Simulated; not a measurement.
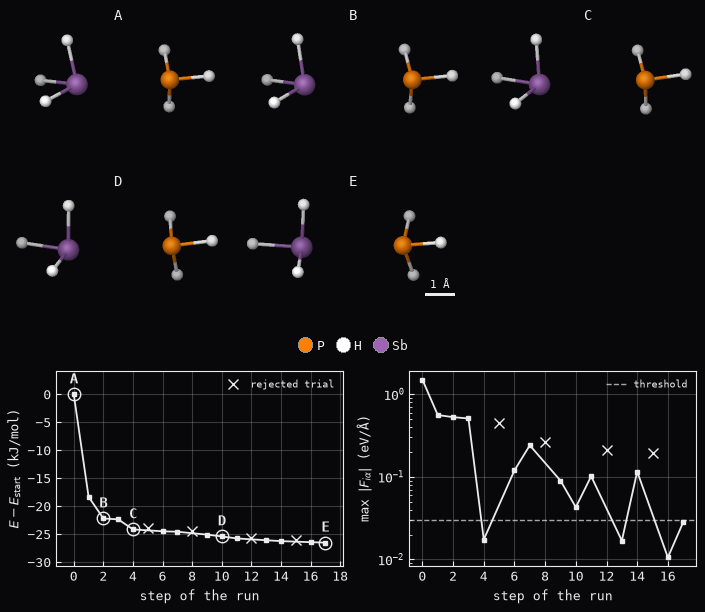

Frames of a relaxation of SbPH₆ (coarse preliminary run), marked on the history of the run. A ball-and-stick model, seen face on.

These are results of RKS PBE-D4/def2-SVP, not measurements.

The input:
```yaml
crystal:
  periodic: [false, false, false]
  atoms:
    - {symbol: P, position_ang: [0.124600, -0.398100, -1.811600]}
    - {symbol: H, position_ang: [0.422700, -0.416900, -3.170100]}
    - {symbol: H, position_ang: [1.172500, 0.474400, -1.548000]}
    - {symbol: H, position_ang: [-0.773400, 0.649400, -1.967100]}
    - {symbol: Sb, position_ang: [-0.423400, 0.028100, 1.403000]}
    - {symbol: H, position_ang: [1.057400, -0.536400, 1.967200]}
    - {symbol: H, position_ang: [-1.189700, -0.995500, 2.498100]}
    - {symbol: H, position_ang: [-0.390700, 1.195000, 2.628500]}
basis:
  gaussian: {orbitals: def2-SVP}
hamiltonian: {xc: pbe, dispersion: d4}
relax: {f_tol: 0.03, max_steps: 250}
```

Launched with:
```bash
dft run in.yaml --threads 4 --pin off --events-out ev --progress --plain --max-ram 9574MiB
```

Q: Describe the path.

A: The atom that moves furthest after the best rigid fit is H8 (0.95 Å). Largest moves by element: H 0.95 Å, Sb 0.61 Å, P 0.12 Å. Some distances before and after: P1–Sb5 3.289 → 3.619 Å, P1–H2 1.391 → 1.444 Å, Sb5–H6 1.682 → 1.732 Å, Sb5–H8 1.693 → 1.742 Å. Among the angles between lasting bonds that change: H6–Sb5–H8 88.4° → 90.6°, H6–Sb5–H7 88.8° → 90.9°. After 13 accepted moves (17 points after the start) the energy has fallen by 26.5 kJ/mol. The largest force component goes from 1.5 to 0.028 eV/Å. The line search rejected the trial steps at points 5, 8, 12, 15 of the run. The forces were under the threshold at step 4, but the run went on from there. The run took 6 s on 4 threads of Intel Xeon 6975P-C, on a shared host. From step 0 to 2: H atoms move most (0.30 Å), energy −22.2 kJ/mol. From step 2 to 4: H atoms move most (0.22 Å), energy −1.95 kJ/mol. From step 4 to 10: H atoms move most (0.26 Å), energy −1.26 kJ/mol. From step 10 to 17: H7 moves most (0.39 Å), energy −1.11 kJ/mol.

Limits of the set-up: the start holds two separate molecules, 3.3 Å apart at their closest, whose relative position is a soft coordinate.
